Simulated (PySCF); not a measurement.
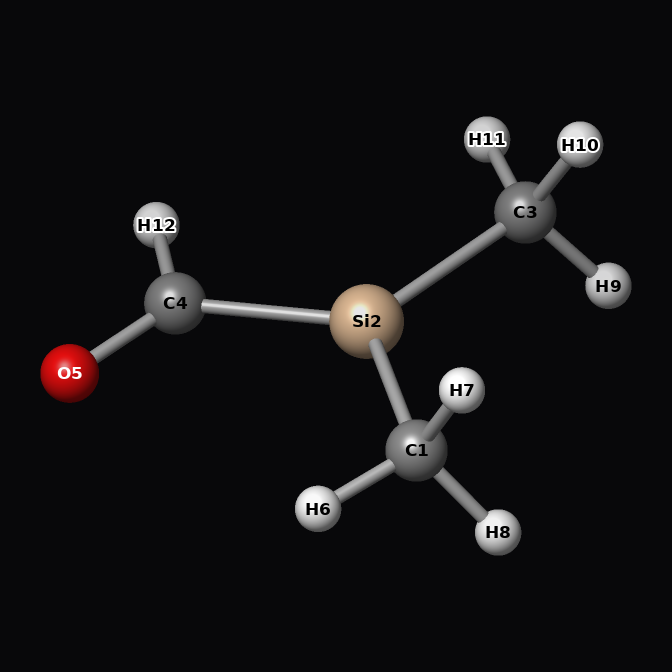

Charge 0, doublet. The geometry was computed by an optimisation with GFN2-xTB. No frequency run is at hand to confirm it as a minimum. Method: UKS B3LYP, pcH-1 on C H O Si, non-relativistic (PySCF 2.14.0). Fermi-contact and spin-dipolar terms alone, no spin-orbit part.

**Which nucleus has the largest dipolar (anisotropic) hyperfine coupling?**

29Si at Si2: principal values −153.9, 76.7, 77.2 MHz.

List the isotropic and dipolar parts for the nuclei with the largest dipolar parts, one of each equivalent set. Atoms whose distances differ by more than 0.02 Å in this geometry are listed apart.

| atom | isotope | a_iso (MHz) | dipolar part (MHz) |
| --- | --- | --- | --- |
| Si2 | 29Si | −126.0 | −153.9, 76.7, 77.2 |
| O5 | 17O | −19.5 | −87.0, 42.0, 45.0 |
| H12 | 1H | −11.6 | −2.4, −2.0, 4.4 |
| H10 | 1H | 38.7 | −2.5, −1.7, 4.3 |
| H9 | 1H | 41.4 | −2.6, −1.7, 4.3 |
| H7 | 1H | 37.2 | −2.4, −1.8, 4.2 |
| H8 | 1H | 35.9 | −2.4, −1.8, 4.2 |
| H11 | 1H | 1.0 | −2.5, −1.4, 3.9 |

The geometry is semi-empirical. Around Si such bond lengths and angles can be off by a tenth of an ångström or more and by several degrees, and values that hang on the shape move with them.

Cost: the PySCF run behind this (12 atoms in its input) needed 28 s of wall time on one thread of Arm Neoverse V2, with a peak memory of 0.7 GiB. The host was shared, so the time is rough.
